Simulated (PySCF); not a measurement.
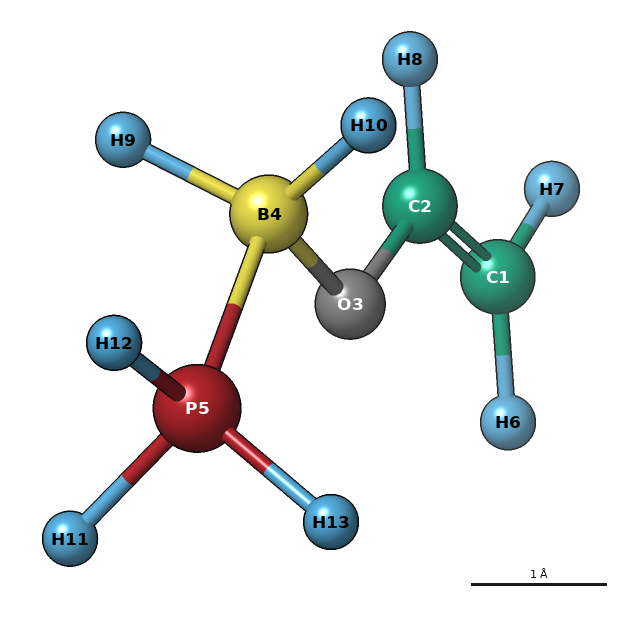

The geometry was computed by an optimisation with PBE0-D3(BJ)/def2-SVP. No frequency run is at hand to confirm it as a minimum.

Describe the coordination of atom 5.

Answer. P5 has 4 neighbours (B4 at 1.98, H11 at 1.42, H12 at 1.41, H13 at 1.42 Å); the arrangement is tetrahedral.

How are the neighbours of atom 4 arranged?

Answer. B4 has 4 neighbours (O3 at 1.44, P5 at 1.98, H9 at 1.23, H10 at 1.23 Å); the arrangement is tetrahedral.

Describe the coordination of atom 1.

Answer. C1 has 3 neighbours (C2 at 1.34, H6 at 1.09, H7 at 1.09 Å); the arrangement is trigonal planar.

How are the neighbours of atom 2 arranged?

Answer. C2 has 3 neighbours (C1 at 1.34, O3 at 1.34, H8 at 1.10 Å); the arrangement is trigonal planar.

What is the dihedral angle C1–C2–O3–B4?

Answer. 180° in size, that is anti.

The PBE0-D3(BJ)/def2-SVP geometry optimisation behind this (13 atoms in its input) took 39 s of wall time on one thread of Arm Neoverse V1, with a peak memory of 0.46 GiB. The host was shared with other jobs, which can slow a run.
